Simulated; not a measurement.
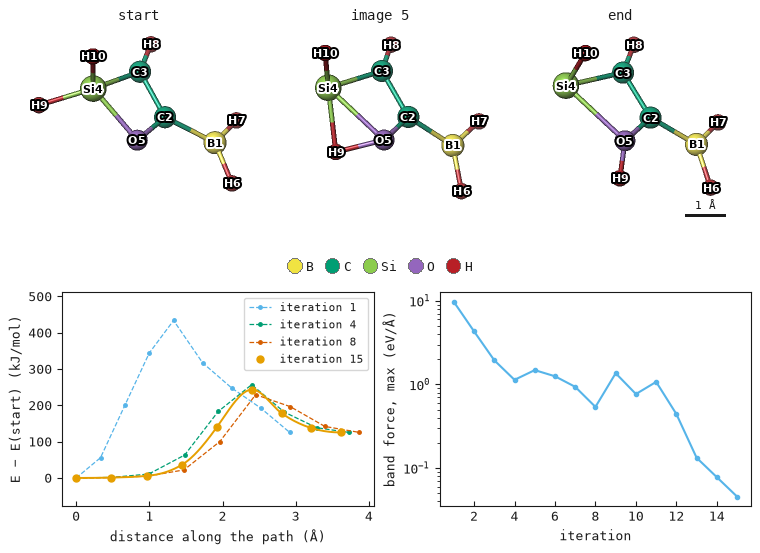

NEB run on C$_{2}$H$_{5}$BOSi. Images are numbered from 0 (start) to 8 (end). The plot follows the band through its iterations. A ball-and-stick model, seen from a free direction.

Level of theory: RKS B3LYP-D4/def2-SVP. Run with 7 movable images; climbing image; force threshold 0.05 eV/Å; iteration limit 60; starting path through a guess of the saddle point.

> Did the band converge, and can the barrier be trusted?

The result is final at these settings. The band converged in 15 iterations. The largest component of the band force went from 9.7 to 0.046 eV/Å. The climbing image converged on the top of the path. Its vibrational analysis gives one imaginary mode (1468i cm⁻¹), as a transition state must have. The first iteration put the highest image at 433.9 kJ/mol. The highest point, image 5, lies 243.4 kJ/mol above the start and 117.9 kJ/mol above the end; the end is at +125.5 kJ/mol relative to the start.

The run took 4 min on 2 threads of Arm Neoverse V2 (shared host), peak memory 0.22 GiB.
